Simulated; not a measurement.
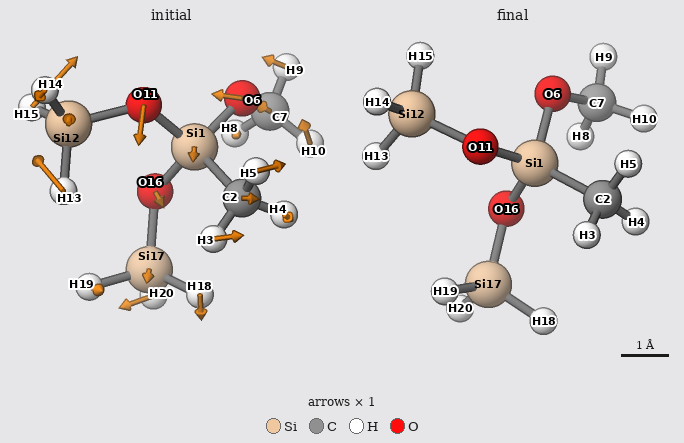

The structure of C2H12O3Si3 before (left) and after (right) a relaxation, at one scale. The orange arrows give the displacements, at their true length.

The picture is a ball-and-stick view, seen at a tilt.

The run prepares the start of a later molecular dynamics calculation, from a guessed geometry.

The calculation used RKS B3LYP-D4/STO-3G.

Input
```yaml
crystal:
  periodic: [false, false, false]
  atoms:
    - { symbol: Si, position_ang: [0.0, 0.0, 0.0] }
    - { symbol: C, position_ang: [0.0, 0.0, 1.87] }
    - { symbol: H, position_ang: [-0.9996, -0.3092, 2.2405] }
    - { symbol: H, position_ang: [0.7676, -0.7111, 2.2405] }
    - { symbol: H, position_ang: [0.232, 1.0203, 2.2405] }
    - { symbol: O, position_ang: [1.5842, 0.0, -0.5594] }
    - { symbol: C, position_ang: [2.3503, -1.1632, -0.836] }
    - { symbol: H, position_ang: [1.7187, -1.9052, -1.3675] }
    - { symbol: H, position_ang: [3.2179, -0.8926, -1.4733] }
    - { symbol: H, position_ang: [2.7141, -1.6023, 0.1163] }
    - { symbol: O, position_ang: [-0.7913, 1.3709, -0.5594] }
    - { symbol: Si, position_ang: [-2.4002, 1.4263, -1.0396] }
    - { symbol: H, position_ang: [-3.2124, 0.6421, -0.1138] }
    - { symbol: H, position_ang: [-2.862, 2.8114, -1.0378] }
    - { symbol: H, position_ang: [-2.5267, 0.8736, -2.385] }
    - { symbol: O, position_ang: [-0.7913, -1.3709, -0.5594] }
    - { symbol: Si, position_ang: [-1.673, -2.4329, 0.3983] }
    - { symbol: H, position_ang: [-1.2634, -2.287, 1.792] }
    - { symbol: H, position_ang: [-3.0964, -2.1323, 0.2761] }
    - { symbol: H, position_ang: [-1.4264, -3.8036, -0.0398] }
basis:
  gaussian: { orbitals: STO-3G }
hamiltonian:
  xc: b3lyp
  dispersion: d4
relax:
  f_tol: 0.02
  max_steps: 40
output:
  orbitals: {}
```

Launched with:
```bash
dft run input.yaml --threads 1 --pin off --max-ram 2048MiB --backend cpu --events-out ev --progress --plain --runs-dir out
```

Summarise the run.

Answer. The relaxation stopped without meeting its thresholds, so the last structure isn't shown to be converged. H13 moves most after the best rigid fit: 1.79 Å. By element the largest moves are H 1.79 Å, O 0.95 Å, C 0.50 Å, Si 0.47 Å. Near-neighbour distances that change, for instance: O6–C7 1.420 → 1.460 Å, Si1–O6 1.680 → 1.712 Å, O11–Si12 1.680 → 1.698 Å, C2–H3 1.110 → 1.097 Å. Bond angles that change, for instance: Si1–O6–C7 125.0° → 111.4°, Si1–O11–Si12 125.0° → 119.2°, Si1–O16–Si17 125.0° → 120.4°. Among other motions, groups turn about Si1–O11 by about 80°, O16–Si17 by about 45°, Si1–O16 by about 40°. Over 36 accepted moves (38 points after the start) the energy falls by 0.561 eV. The largest force component goes from 2.4 to 0.037 eV/Å. The line search rejected the trial steps at points 18, 19 of the run, counted from 0. The forces were under the threshold at step 35 (counted from 0), but the run went on from there. Cost: 4.7 min on 1 thread of Arm Neoverse V2, with other jobs on the host, peak memory 0.2 GiB.

Limits of the set-up: STO-3G is a minimal basis, so the numbers are rough.
